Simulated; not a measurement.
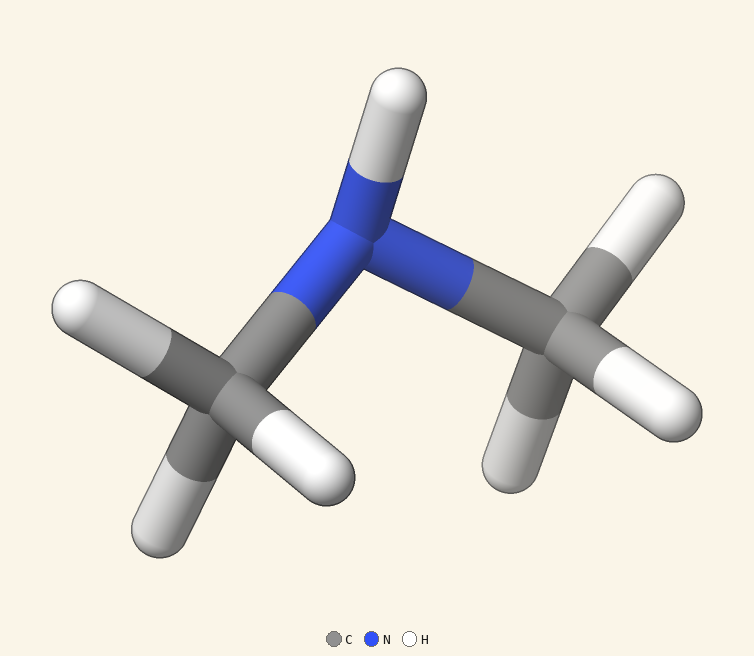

The picture shows a molecular structure as a stick model. Every bond is drawn as one stick, whatever its order.

The computed structure is the end point of a PBE0-D4/def2-TZVP optimisation. No frequency run is at hand to confirm it as a minimum.

Q: Give the formula.

A: C2H7N, 10 atoms: 2 carbon, 7 hydrogen and 1 nitrogen.

Q: What is the point group of this geometry?

A: Cs.

Q: Count the bonded pairs by element.

A: 6 C–H, 2 C–N, 1 N–H. Sticks follow a distance rule.

Q: How many atoms are distinct by symmetry?

A: 6: 2 C, 1 N, 2 H, 2 H, 2 H, 1 H.

Time and hardware: a run of the PBE0-D4/def2-TZVP relaxation behind this (10 atoms in its input) needed 4.7 s of wall time on 4 threads of Arm Neoverse V2. The host was shared, and the program was a development build.
